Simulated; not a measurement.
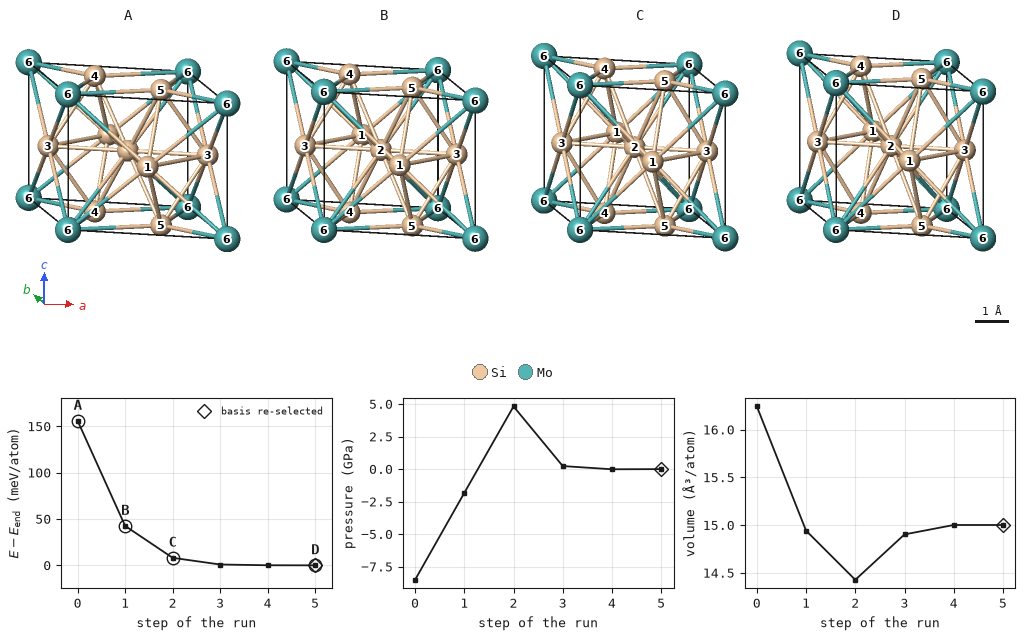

Frames of a relaxation of crystalline Si5Mo (a generated structure, set up in P6/mmm) (coarse preliminary run), marked on the history of the run. A ball-and-stick model of the cell of the calculation, seen slightly off an axis.

All numbers below come from DFT PBE, scalar-relativistic, plane waves, PAW. (plane-wave cutoff 420 eV; k-point mesh 6 × 6 × 4; occupations gaussian; smearing width 0.1 eV; no spin polarisation; cell and atoms relaxed; force threshold 0.04 eV/Å; at most 70 steps)

**What happens along the run?**

After 4 accepted moves (5 points after the start) the energy has fallen by 156 meV per atom. All forces vanish by symmetry, so only the cell relaxes. The pressure goes from −8.50 to 0.00 GPa. The SCF was repeated once at an unchanged geometry on a basis and grid sized afresh for the cell, which shifted the energy by 0.1 meV per atom at most. No atom moves by more than 0.005 Å relative to the cell. The drawn cell changes as follows: a = b 5.130 → 4.737 Å (−7.7 %), c 4.277 → 4.632 Å (+8.3 %); the volume changes by −7.6 %. Among the contacts that change: Si4–Mo6 2.962 → 2.735 Å, Si1–Si2 2.565 → 2.368 Å, Si1–Si4 2.601 → 2.690 Å, Si1–Mo6 3.339 → 3.313 Å. The space group stays P6/mmm (No. 191). Cost: 19 s on 1 thread of Intel(R) Xeon(R) Processor @ 2.70GHz, with other jobs on the host, peak memory 0.4 GiB. Energy changes below include the shifts from bases selected anew. From step 0 to 1: volume −8.0 %, energy −113 meV per atom. From step 1 to 2: volume −3.4 %, energy −34.4 meV per atom. From step 2 to 5: volume +4.0 %, energy −8.1 meV per atom.
